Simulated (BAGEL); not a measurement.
# HF/STO-3G (density fitting with qzvpp-jkfit) run of C2N2Se (Se(CN)2)

What is the electronic atomisation energy of C2N2Se (Se(CN)2) at HF/STO-3G (density fitting with qzvpp-jkfit)? 

The results are computed with BAGEL 1.2.2.

28 further runs of the same task are left out: 14 that didn't finish, 14 set aside as unsound or not needed.

## 1. Starting point

C2N2Se: 5 atoms, total charge 0, spin state singlet. As SMILES, `N#C[Se]C#N`. The shape comes from GFN2-xTB, which is rough for such elements, and wasn't checked as a minimum.

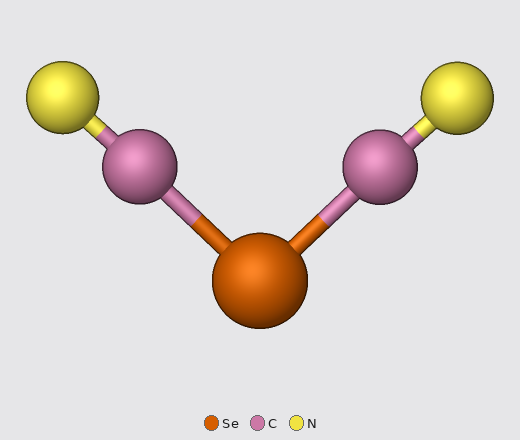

The structure, seen from a chosen angle (selenium orange, carbon pink, nitrogen yellow).

## 2. The energy at HF/STO-3G (density fitting with qzvpp-jkfit)

input.json

```json
{ "bagel": [

{
  "title": "molecule",
  "basis": "sto-3g",
  "df_basis": "qzvpp-jkfit",
  "angstrom": "true",
  "geometry": [
    { "atom": "Se", "xyz": [       0.015040,       0.026470,      -1.313780 ] },
    { "atom": "C", "xyz": [       1.326050,       0.008450,      -0.038300 ] },
    { "atom": "N", "xyz": [       2.168880,      -0.002410,       0.735770 ] },
    { "atom": "C", "xyz": [      -1.324900,      -0.005500,      -0.069130 ] },
    { "atom": "N", "xyz": [      -2.185070,      -0.027000,       0.685440 ] }
  ]
},

{
  "title": "hf"
},

{
  "title": "print",
  "file": "orbitals.molden",
  "orbitals": "true"
}

]}
```

On the command line:

```bash
$ BAGEL_NUM_THREADS=1 BAGEL input.json > input.out
```

What it wrote:

```text
* using 1 threads per process

  ===============================================================
  ===============================================================

  *** Geometry ***

  { "atom" : "Se", "xyz" : [      0.028421,      0.050021,     -2.482684 ] },
  { "atom" : "C", "xyz" : [      2.505871,      0.015968,     -0.072377 ] },
  { "atom" : "N", "xyz" : [      4.098589,     -0.004554,      1.390404 ] },
  { "atom" : "C", "xyz" : [     -2.503698,     -0.010393,     -0.130637 ] },
  { "atom" : "N", "xyz" : [     -4.129184,     -0.051023,      1.295294 ] },

  Number of auxiliary basis functions:      570

  Since a DF basis is specified, we compute 2- and 3-index integrals:
    o Being stored without compression. Storage requirement is 0.007 GB

  Number of basis functions:       38
  Number of electrons      :       60

    * METHOD: MOLECULE                             0.18

  *** RHF ***

  === Nuclear Repulsion ===
   267.1335800113

      * DIIS with orbital gradients will be used.

  === RHF iteration (sto-3g) ===
      0      -2555.52109818          0.02880011           0.04
      1      -2555.53933025          0.02907009           0.03
      2      -2555.78497541          0.00149917           0.03
      3      -2555.78779584          0.00030821           0.03
      4      -2555.78787812          0.00008659           0.04
      5      -2555.78788657          0.00003984           0.04
      6      -2555.78788883          0.00001390           0.04
      7      -2555.78788912          0.00000314           0.04
      8      -2555.78788912          0.00000146           0.03
      9      -2555.78788912          0.00000030           0.03
     10      -2555.78788912          0.00000008           0.03
     11      -2555.78788912          0.00000003           0.03
     12      -2555.78788912          0.00000002           0.04
     13      -2555.78788912          0.00000000           0.03
    * SCF iteration converged.

    * Permanent dipole moment:
           (   -0.012762,    -0.023315,     1.123458) a.u.

    * METHOD: HF                                   0.60

    * METHOD: PRINT                                0.01

  ===============================================================
```

Wall time 1.1 s (1 thread of AMD EPYC 9R14 (Zen 4), shared host).

## 3. The C atom, same level

input.json

```json
{ "bagel": [

{
  "title": "molecule",
  "basis": "sto-3g",
  "df_basis": "qzvpp-jkfit",
  "angstrom": true,
  "geometry": [
    { "atom": "C", "xyz": [       0.000000,       0.000000,       0.000000 ] }
  ]
},

{
  "title": "uhf",
  "nopen": 2
},

{
  "title": "print",
  "file": "orbitals.molden",
  "orbitals": true
}

]}
```

Run the same way, it converges to -37.19852 Eh (log not shown).

## 4. The N atom, same level

input.json

```json
{ "bagel" : [

{
  "title" : "molecule",
  "basis" : "sto-3g",
  "df_basis" : "qzvpp-jkfit",
  "angstrom" : "true",
  "geometry" : [
    { "atom" : "N", "xyz" : [    0.000000,    0.000000,    0.000000 ] }
  ]
},
{
  "title" : "uhf",
  "nopen" : 3
},
{
  "title" : "print",
  "file" : "orbitals.molden",
  "orbitals" : "true"
}

]}
```

Run the same way, it converges to -53.71912 Eh (log not shown).

## 5. The Se atom at the same level

input.json

```json
{ "bagel": [

{
  "title": "molecule",
  "basis": "sto-3g",
  "df_basis": "qzvpp-jkfit",
  "angstrom": true,
  "geometry": [
    { "atom": "Se", "xyz": [    0.000000,    0.000000,    0.000000 ] }
  ]
},
{ "title": "uhf", "nopen": 2 },
{ "title": "print", "file": "orbitals.molden", "orbitals": true }

]}
```

Run the same way, it converges to -2373.52740 Eh (log not shown).

## 6. Outcome

Level: HF/STO-3G (density fitting with qzvpp-jkfit).

| quantity | value |
| --- | --- |
| molecule: total energy | -2555.78789 Eh |
| molecule: dipole moment | 2.86 D |
| molecule: HOMO energy | -9.16 eV |
| molecule: LUMO energy | 6.27 eV |
| molecule: HOMO–LUMO gap | 15.42 eV |
| C atom: total energy | -37.19852 Eh |
| C atom: dipole moment | 0.00 D |
| C atom: ⟨S²⟩ | 2.000 |
| N atom: total energy | -53.71912 Eh |
| N atom: dipole moment | 0.00 D |
| N atom: ⟨S²⟩ | 3.750 |
| Se atom: total energy | -2373.52740 Eh |
| Se atom: dipole moment | 0.00 D |
| Se atom: ⟨S²⟩ | 2.000 |
| electronic atomisation energy | 11.570 eV |

What this shows: Taking the molecule apart into free atoms costs 11.57 eV (1116 kJ/mol), before zero-point energy and without spin-orbit coupling. Hartree–Fock lacks the correlation of the bonding pairs, which as a rule makes this value much too low; in minimal bases other errors can mask that. In a minimal basis such a difference can be off by several eV, whatever the method.
